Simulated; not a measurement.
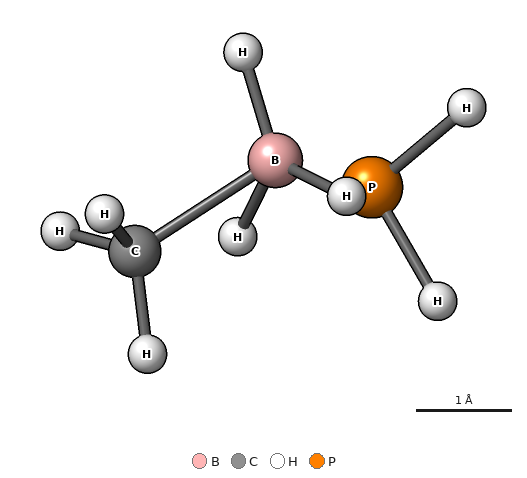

*The input geometry (ball-and-stick view, seen at a tilt).*

**Molecular dynamics of CH8BP (part 1 of 3)**

System: CH8BP.
Method: RKS B3LYP-D4/6-31G*.

It belongs to a series of runs on one base structure; here: dynamics from the highest image of the converged band.

Input:
```yaml
crystal:
  periodic: [false, false, false]
  atoms:
    - { symbol: B, position_ang: [-0.134231, -0.490974, 0.412258] }
    - { symbol: C, position_ang: [-0.008334, 0.23543, 2.017357] }
    - { symbol: H, position_ang: [-0.875495, 0.127762, 2.675275] }
    - { symbol: H, position_ang: [0.908373, 0.0195, 2.573104] }
    - { symbol: H, position_ang: [0.034811, 1.272713, 1.675821] }
    - { symbol: H, position_ang: [0.895962, -0.308486, -0.154375] }
    - { symbol: H, position_ang: [-1.198388, -0.173331, -0.02408] }
    - { symbol: P, position_ang: [-0.420528, -2.656535, 0.50363] }
    - { symbol: H, position_ang: [-0.329385, -2.589046, -0.911746] }
    - { symbol: H, position_ang: [0.951175, -3.013097, 0.661708] }
    - { symbol: H, position_ang: [-0.142459, -1.142634, 1.485748] }
basis:
  gaussian: { orbitals: "6-31G*" }
hamiltonian:
  xc: b3lyp
  dispersion: d4
md:
  timestep: 0.5
  n_steps: 200
  ensemble: nve
  temperature: 100.0
  initial_velocities: maxwell_boltzmann
  seed: 5710
```

Run as:
```bash
dft run input.yaml --threads 1 --pin off --max-ram 2048MiB --backend cpu --events-out ev --progress --plain --runs-dir out
```

What the program printed:
```
Engine: dft, aarch64-unknown-linux-gnu
Functional definition: B3LYP
  parameter a0 = 0.2
  parameter ax = 0.72
  parameter ac = 0.81
  exchange = (1 - a0 - ax)*slater_x + ax*b88_x + a0*exact_x
  correlation = (1 - ac)*vwn_rpa_c + ac*lyp_c
774 factors; integrals over basis functions are off by at most 8.0e-4 eV
mean field evaluation 1: about -11126.8772 eV, gradient 3.8e1 eV
mean field evaluation 2: about -11124.2420 eV, gradient 4.7e1 eV
mean field evaluation 4: about -11130.6009 eV, gradient 1.3e0 eV
mean field evaluation 8: about -11130.6173 eV, gradient 2.5e-2 eV
mean field -11130.61725335 eV, -409.0426394572 hartree, gradient 3.8e-5 eV, S^2 0.000000; 0 other end points of the search recorded, 0 dependent functions left out
the calculation of the forces begins
reference -11130.61747596 eV, -409.0426476379 hartree; 17, 17 occupied and 48, 48 virtual orbitals, 774 factors
md step     0: t =     0.00 fs  T =   100.0 K  F+E_penalty+E_count = -11130.90735032 eV  E_kin = 0.116334 eV  conserved = -11130.79101632 eV  (23 SCF iters)
these checks for a lower state are left out or cut short: starts, cluster_reference, orbital_swaps, neighbouring_geometries, increment
774 factors; integrals over basis functions are off by at most 8.0e-4 eV
mean field evaluation 16: about -11130.6139 eV, gradient 4.9e-1 eV
mean field -11130.61492492 eV, -409.0425538890 hartree, gradient 1.9e-5 eV, S^2 0.000000; 0 other end points of the search recorded, 0 dependent functions left out
the calculation of the forces begins
reference -11130.61514762 eV, -409.0425620730 hartree; 17, 17 occupied and 48, 48 virtual orbitals, 774 factors
md step     1: t =     0.50 fs  T =    98.0 K  F+E_penalty+E_count = -11130.90493013 eV  E_kin = 0.113950 eV  conserved = -11130.79097998 eV  (22 SCF iters)
[... from here on the SCF iterations and repeated set-up lines of each step are left out, up to the last step ...]
md step     2: t =     1.00 fs  T =    92.1 K  F+E_penalty+E_count = -11130.89808238 eV  E_kin = 0.107193 eV  conserved = -11130.79088894 eV  (23 SCF iters)
md step     3: t =     1.50 fs  T =    83.8 K  F+E_penalty+E_count = -11130.88822269 eV  E_kin = 0.097456 eV  conserved = -11130.79076673 eV  (23 SCF iters)
md step     4: t =     2.00 fs  T =    74.5 K  F+E_penalty+E_count = -11130.87726926 eV  E_kin = 0.086627 eV  conserved = -11130.79064214 eV  (23 SCF iters)
md step     5: t =     2.50 fs  T =    65.9 K  F+E_penalty+E_count = -11130.86717568 eV  E_kin = 0.076631 eV  conserved = -11130.79054457 eV  (22 SCF iters)
md step     6: t =     3.00 fs  T =    59.3 K  F+E_penalty+E_count = -11130.85947590 eV  E_kin = 0.068982 eV  conserved = -11130.79049364 eV  (22 SCF iters)
md step     7: t =     3.50 fs  T =    55.4 K  F+E_penalty+E_count = -11130.85497498 eV  E_kin = 0.064480 eV  conserved = -11130.79049504 eV  (22 SCF iters)
md step     8: t =     4.00 fs  T =    54.3 K  F+E_penalty+E_count = -11130.85365597 eV  E_kin = 0.063115 eV  conserved = -11130.79054075 eV  (22 SCF iters)
md step     9: t =     4.50 fs  T =    55.2 K  F+E_penalty+E_count = -11130.85480298 eV  E_kin = 0.064190 eV  conserved = -11130.79061322 eV  (22 SCF iters)
md step    10: t =     5.00 fs  T =    57.2 K  F+E_penalty+E_count = -11130.85727647 eV  E_kin = 0.066585 eV  conserved = -11130.79069099 eV  (22 SCF iters)
md step    11: t =     5.50 fs  T =    59.4 K  F+E_penalty+E_count = -11130.85984912 eV  E_kin = 0.069095 eV  conserved = -11130.79075426 eV  (22 SCF iters)
md step    12: t =     6.00 fs  T =    60.8 K  F+E_penalty+E_count = -11130.86151756 eV  E_kin = 0.070728 eV  conserved = -11130.79078926 eV  (22 SCF iters)
md step    13: t =     6.50 fs  T =    61.0 K  F+E_penalty+E_count = -11130.86172972 eV  E_kin = 0.070941 eV  conserved = -11130.79078890 eV  (22 SCF iters)
md step    14: t =     7.00 fs  T =    60.0 K  F+E_penalty+E_count = -11130.86050077 eV  E_kin = 0.069748 eV  conserved = -11130.79075319 eV  (22 SCF iters)
md step    15: t =     7.50 fs  T =    58.2 K  F+E_penalty+E_count = -11130.85840715 eV  E_kin = 0.067717 eV  conserved = -11130.79068968 eV  (22 SCF iters)
md step    16: t =     8.00 fs  T =    56.6 K  F+E_penalty+E_count = -11130.85646168 eV  E_kin = 0.065849 eV  conserved = -11130.79061242 eV  (22 SCF iters)
md step    17: t =     8.50 fs  T =    56.2 K  F+E_penalty+E_count = -11130.85589141 eV  E_kin = 0.065353 eV  conserved = -11130.79053856 eV  (22 SCF iters)
md step    18: t =     9.00 fs  T =    57.9 K  F+E_penalty+E_count = -11130.85786557 eV  E_kin = 0.067381 eV  conserved = -11130.79048459 eV  (22 SCF iters)
md step    19: t =     9.50 fs  T =    62.6 K  F+E_penalty+E_count = -11130.86323989 eV  E_kin = 0.072779 eV  conserved = -11130.79046097 eV  (22 SCF iters)
md step    20: t =    10.00 fs  T =    70.4 K  F+E_penalty+E_count = -11130.87239538 eV  E_kin = 0.081927 eV  conserved = -11130.79046886 eV  (26 SCF iters)
md step    21: t =    10.50 fs  T =    81.4 K  F+E_penalty+E_count = -11130.88522369 eV  E_kin = 0.094724 eV  conserved = -11130.79049963 eV  (23 SCF iters)
md step    22: t =    11.00 fs  T =    95.2 K  F+E_penalty+E_count = -11130.90126158 eV  E_kin = 0.110723 eV  conserved = -11130.79053883 eV  (22 SCF iters)
md step    23: t =    11.50 fs  T =   111.2 K  F+E_penalty+E_count = -11130.91991502 eV  E_kin = 0.129343 eV  conserved = -11130.79057236 eV  (26 SCF iters)
md step    24: t =    12.00 fs  T =   129.0 K  F+E_penalty+E_count = -11130.94067865 eV  E_kin = 0.150086 eV  conserved = -11130.79059240 eV  (26 SCF iters)
md step    25: t =    12.50 fs  T =   148.4 K  F+E_penalty+E_count = -11130.96326490 eV  E_kin = 0.172666 eV  conserved = -11130.79059866 eV  (27 SCF iters, 3 dispersion substeps)
md step    26: t =    13.00 fs  T =   169.4 K  F+E_penalty+E_count = -11130.98761288 eV  E_kin = 0.197015 eV  conserved = -11130.79059792 eV  (26 SCF iters, 3 dispersion substeps)
md step    27: t =    13.50 fs  T =   191.9 K  F+E_penalty+E_count = -11131.01380115 eV  E_kin = 0.223202 eV  conserved = -11130.79059915 eV  (26 SCF iters, 3 dispersion substeps)
md step    28: t =    14.00 fs  T =   216.0 K  F+E_penalty+E_count = -11131.04192368 eV  E_kin = 0.251312 eV  conserved = -11130.79061119 eV  (26 SCF iters, 3 dispersion substeps)
md step    29: t =    14.50 fs  T =   241.8 K  F+E_penalty+E_count = -11131.07196972 eV  E_kin = 0.281329 eV  conserved = -11130.79064070 eV  (26 SCF iters, 3 dispersion substeps)
md step    30: t =    15.00 fs  T =   269.1 K  F+E_penalty+E_count = -11131.10371926 eV  E_kin = 0.313023 eV  conserved = -11130.79069675 eV  (26 SCF iters, 3 dispersion substeps)
md step    31: t =    15.50 fs  T =   297.3 K  F+E_penalty+E_count = -11131.13662304 eV  E_kin = 0.345834 eV  conserved = -11130.79078872 eV  (26 SCF iters, 3 dispersion substeps)
md step    32: t =    16.00 fs  T =   325.6 K  F+E_penalty+E_count = -11131.16966982 eV  E_kin = 0.378745 eV  conserved = -11130.79092501 eV  (26 SCF iters, 3 dispersion substeps)
md step    33: t =    16.50 fs  T =   352.6 K  F+E_penalty+E_count = -11131.20128101 eV  E_kin = 0.410176 eV  conserved = -11130.79110471 eV  (26 SCF iters, 3 dispersion substeps)
md step    34: t =    17.00 fs  T =   376.5 K  F+E_penalty+E_count = -11131.22934878 eV  E_kin = 0.438042 eV  conserved = -11130.79130681 eV  (26 SCF iters, 3 dispersion substeps)
md step    35: t =    17.50 fs  T =   395.5 K  F+E_penalty+E_count = -11131.25156619 eV  E_kin = 0.460083 eV  conserved = -11130.79148330 eV  (26 SCF iters, 3 dispersion substeps)
md step    36: t =    18.00 fs  T =   407.9 K  F+E_penalty+E_count = -11131.26614231 eV  E_kin = 0.474578 eV  conserved = -11130.79156408 eV  (27 SCF iters, 3 dispersion substeps)
md step    37: t =    18.50 fs  T =   413.7 K  F+E_penalty+E_count = -11131.27280985 eV  E_kin = 0.481329 eV  conserved = -11130.79148072 eV  (26 SCF iters, 3 dispersion substeps)
md step    38: t =    19.00 fs  T =   414.8 K  F+E_penalty+E_count = -11131.27374465 eV  E_kin = 0.482531 eV  conserved = -11130.79121363 eV  (26 SCF iters, 3 dispersion substeps)
md step    39: t =    19.50 fs  T =   415.1 K  F+E_penalty+E_count = -11131.27373907 eV  E_kin = 0.482908 eV  conserved = -11130.79083138 eV  (25 SCF iters, 3 dispersion substeps)
md step    40: t =    20.00 fs  T =   420.0 K  F+E_penalty+E_count = -11131.27906388 eV  E_kin = 0.488572 eV  conserved = -11130.79049174 eV  (26 SCF iters, 3 dispersion substeps)
md step    41: t =    20.50 fs  T =   433.8 K  F+E_penalty+E_count = -11131.29508010 eV  E_kin = 0.504708 eV  conserved = -11130.79037204 eV  (23 SCF iters, 3 dispersion substeps)
md step    42: t =    21.00 fs  T =   458.2 K  F+E_penalty+E_count = -11131.32363882 eV  E_kin = 0.533078 eV  conserved = -11130.79056121 eV  (26 SCF iters, 3 dispersion substeps)
md step    43: t =    21.50 fs  T =   490.7 K  F+E_penalty+E_count = -11131.36179985 eV  E_kin = 0.570801 eV  conserved = -11130.79099878 eV  (26 SCF iters, 3 dispersion substeps)
md step    44: t =    22.00 fs  T =   525.4 K  F+E_penalty+E_count = -11131.40274042 eV  E_kin = 0.611227 eV  conserved = -11130.79151309 eV  (26 SCF iters, 3 dispersion substeps)
md step    45: t =    22.50 fs  T =   555.6 K  F+E_penalty+E_count = -11131.43832149 eV  E_kin = 0.646399 eV  conserved = -11130.79192254 eV  (26 SCF iters, 3 dispersion substeps)
md step    46: t =    23.00 fs  T =   575.7 K  F+E_penalty+E_count = -11131.46184152 eV  E_kin = 0.669720 eV  conserved = -11130.79212181 eV  (26 SCF iters, 3 dispersion substeps)
md step    47: t =    23.50 fs  T =   582.5 K  F+E_penalty+E_count = -11131.46971318 eV  E_kin = 0.677611 eV  conserved = -11130.79210202 eV  (26 SCF iters, 3 dispersion substeps)
md step    48: t =    24.00 fs  T =   575.8 K  F+E_penalty+E_count = -11131.46172572 eV  E_kin = 0.669810 eV  conserved = -11130.79191614 eV  (28 SCF iters, 3 dispersion substeps)
md step    49: t =    24.50 fs  T =   557.6 K  F+E_penalty+E_count = -11131.44033844 eV  E_kin = 0.648704 eV  conserved = -11130.79163403 eV  (28 SCF iters, 3 dispersion substeps)
md step    50: t =    25.00 fs  T =   531.5 K  F+E_penalty+E_count = -11131.40965865 eV  E_kin = 0.618345 eV  conserved = -11130.79131381 eV  (27 SCF iters, 3 dispersion substeps)
md step    51: t =    25.50 fs  T =   501.6 K  F+E_penalty+E_count = -11131.37455820 eV  E_kin = 0.583565 eV  conserved = -11130.79099273 eV  (27 SCF iters, 3 dispersion substeps)
md step    52: t =    26.00 fs  T =   472.3 K  F+E_penalty+E_count = -11131.34009110 eV  E_kin = 0.549399 eV  conserved = -11130.79069230 eV  (27 SCF iters, 3 dispersion substeps)
md step    53: t =    26.50 fs  T =   447.6 K  F+E_penalty+E_count = -11131.31112556 eV  E_kin = 0.520695 eV  conserved = -11130.79043016 eV  (28 SCF iters, 3 dispersion substeps)
md step    54: t =    27.00 fs  T =   431.2 K  F+E_penalty+E_count = -11131.29181383 eV  E_kin = 0.501582 eV  conserved = -11130.79023192 eV  (22 SCF iters, 3 dispersion substeps)
md step    55: t =    27.50 fs  T =   425.2 K  F+E_penalty+E_count = -11131.28480809 eV  E_kin = 0.494699 eV  conserved = -11130.79010911 eV  (22 SCF iters, 3 dispersion substeps)
md step    56: t =    28.00 fs  T =   431.2 K  F+E_penalty+E_count = -11131.29164318 eV  E_kin = 0.501580 eV  conserved = -11130.79006321 eV  (22 SCF iters, 3 dispersion substeps)
md step    57: t =    28.50 fs  T =   449.6 K  F+E_penalty+E_count = -11131.31318011 eV  E_kin = 0.523064 eV  conserved = -11130.79011637 eV  (23 SCF iters, 3 dispersion substeps)
md step    58: t =    29.00 fs  T =   480.1 K  F+E_penalty+E_count = -11131.34876875 eV  E_kin = 0.558484 eV  conserved = -11130.79028427 eV  (28 SCF iters, 3 dispersion substeps)
md step    59: t =    29.50 fs  T =   520.3 K  F+E_penalty+E_count = -11131.39582713 eV  E_kin = 0.605259 eV  conserved = -11130.79056776 eV  (25 SCF iters, 3 dispersion substeps)
md step    60: t =    30.00 fs  T =   566.4 K  F+E_penalty+E_count = -11131.44992349 eV  E_kin = 0.658972 eV  conserved = -11130.79095149 eV  (27 SCF iters, 3 dispersion substeps)
md step    61: t =    30.50 fs  T =   613.5 K  F+E_penalty+E_count = -11131.50512029 eV  E_kin = 0.713725 eV  conserved = -11130.79139513 eV  (26 SCF iters, 3 dispersion substeps)
md step    62: t =    31.00 fs  T =   655.7 K  F+E_penalty+E_count = -11131.55468016 eV  E_kin = 0.762854 eV  conserved = -11130.79182657 eV  (27 SCF iters, 3 dispersion substeps)
md step    63: t =    31.50 fs  T =   687.8 K  F+E_penalty+E_count = -11131.59223881 eV  E_kin = 0.800096 eV  conserved = -11130.79214285 eV  (26 SCF iters, 3 dispersion substeps)
md step    64: t =    32.00 fs  T =   705.9 K  F+E_penalty+E_count = -11131.61341178 eV  E_kin = 0.821185 eV  conserved = -11130.79222643 eV  (26 SCF iters, 3 dispersion substeps)
md step    65: t =    32.50 fs  T =   709.6 K  F+E_penalty+E_count = -11131.61753990 eV  E_kin = 0.825548 eV  conserved = -11130.79199167 eV  (26 SCF iters, 3 dispersion substeps)
md step    66: t =    33.00 fs  T =   702.7 K  F+E_penalty+E_count = -11131.60887937 eV  E_kin = 0.817433 eV  conserved = -11130.79144683 eV  (26 SCF iters, 3 dispersion substeps)
md step    67: t =    33.50 fs  T =   692.4 K  F+E_penalty+E_count = -11131.59629682 eV  E_kin = 0.805551 eV  conserved = -11130.79074592 eV  (26 SCF iters, 3 dispersion substeps)
md step    68: t =    34.00 fs  T =   688.2 K  F+E_penalty+E_count = -11131.59080521 eV  E_kin = 0.800644 eV  conserved = -11130.79016121 eV  (26 SCF iters, 3 dispersion substeps)
md step    69: t =    34.50 fs  T =   697.5 K  F+E_penalty+E_count = -11131.60142226 eV  E_kin = 0.811466 eV  conserved = -11130.78995660 eV  (22 SCF iters, 3 dispersion substeps)
md step    70: t =    35.00 fs  T =   722.9 K  F+E_penalty+E_count = -11131.63125042 eV  E_kin = 0.841023 eV  conserved = -11130.79022740 eV  (22 SCF iters, 3 dispersion substeps)
md step    71: t =    35.50 fs  T =   760.9 K  F+E_penalty+E_count = -11131.67607153 eV  E_kin = 0.885233 eV  conserved = -11130.79083822 eV  (22 SCF iters, 3 dispersion substeps)
md step    72: t =    36.00 fs  T =   803.6 K  F+E_penalty+E_count = -11131.72632456 eV  E_kin = 0.934806 eV  conserved = -11130.79151809 eV  (27 SCF iters, 3 dispersion substeps)
md step    73: t =    36.50 fs  T =   841.7 K  F+E_penalty+E_count = -11131.77114689 eV  E_kin = 0.979127 eV  conserved = -11130.79201960 eV  (28 SCF iters, 3 dispersion substeps)
md step    74: t =    37.00 fs  T =   868.1 K  F+E_penalty+E_count = -11131.80216832 eV  E_kin = 1.009946 eV  conserved = -11130.79222234 eV  (27 SCF iters, 3 dispersion substeps)
md step    75: t =    37.50 fs  T =   879.7 K  F+E_penalty+E_count = -11131.81548737 eV  E_kin = 1.023350 eV  conserved = -11130.79213784 eV  (27 SCF iters, 3 dispersion substeps)
md step    76: t =    38.00 fs  T =   876.6 K  F+E_penalty+E_count = -11131.81167648 eV  E_kin = 1.019823 eV  conserved = -11130.79185318 eV  (28 SCF iters, 3 dispersion substeps)
md step    77: t =    38.50 fs  T =   862.3 K  F+E_penalty+E_count = -11131.79457198 eV  E_kin = 1.003100 eV  conserved = -11130.79147232 eV  (27 SCF iters, 3 dispersion substeps)
md step    78: t =    39.00 fs  T =   841.2 K  F+E_penalty+E_count = -11131.76970860 eV  E_kin = 0.978625 eV  conserved = -11130.79108318 eV  (27 SCF iters, 3 dispersion substeps)
md step    79: t =    39.50 fs  T =   818.5 K  F+E_penalty+E_count = -11131.74293909 eV  E_kin = 0.952194 eV  conserved = -11130.79074555 eV  (23 SCF iters, 3 dispersion substeps)
md step    80: t =    40.00 fs  T =   798.5 K  F+E_penalty+E_count = -11131.71945370 eV  E_kin = 0.928961 eV  conserved = -11130.79049225 eV  (22 SCF iters, 3 dispersion substeps)
md step    81: t =    40.50 fs  T =   784.7 K  F+E_penalty+E_count = -11131.70320640 eV  E_kin = 0.912871 eV  conserved = -11130.79033577 eV  (22 SCF iters, 3 dispersion substeps)
md step    82: t =    41.00 fs  T =   779.1 K  F+E_penalty+E_count = -11131.69666789 eV  E_kin = 0.906393 eV  conserved = -11130.79027476 eV  (22 SCF iters, 3 dispersion substeps)
md step    83: t =    41.50 fs  T =   782.7 K  F+E_penalty+E_count = -11131.70081092 eV  E_kin = 0.910511 eV  conserved = -11130.79029996 eV  (22 SCF iters, 3 dispersion substeps)
md step    84: t =    42.00 fs  T =   795.0 K  F+E_penalty+E_count = -11131.71523822 eV  E_kin = 0.924840 eV  conserved = -11130.79039828 eV  (22 SCF iters, 3 dispersion substeps)
md step    85: t =    42.50 fs  T =   814.7 K  F+E_penalty+E_count = -11131.73837943 eV  E_kin = 0.947822 eV  conserved = -11130.79055758 eV  (22 SCF iters, 3 dispersion substeps)
md step    86: t =    43.00 fs  T =   839.8 K  F+E_penalty+E_count = -11131.76769403 eV  E_kin = 0.976925 eV  conserved = -11130.79076869 eV  (22 SCF iters, 3 dispersion substeps)
md step    87: t =    43.50 fs  T =   867.2 K  F+E_penalty+E_count = -11131.79984593 eV  E_kin = 1.008822 eV  conserved = -11130.79102380 eV  (28 SCF iters, 3 dispersion substeps)
md step    88: t =    44.00 fs  T =   893.6 K  F+E_penalty+E_count = -11131.83086204 eV  E_kin = 1.039549 eV  conserved = -11130.79131351 eV  (27 SCF iters, 3 dispersion substeps)
```

Cost: the B3LYP-D4/6-31G* dynamics run behind this (11 atoms in its input) took 8.6 min of wall time on one thread of Arm Neoverse V1, with a peak memory of 0.12 GiB. The host was shared, and the program was a development build.
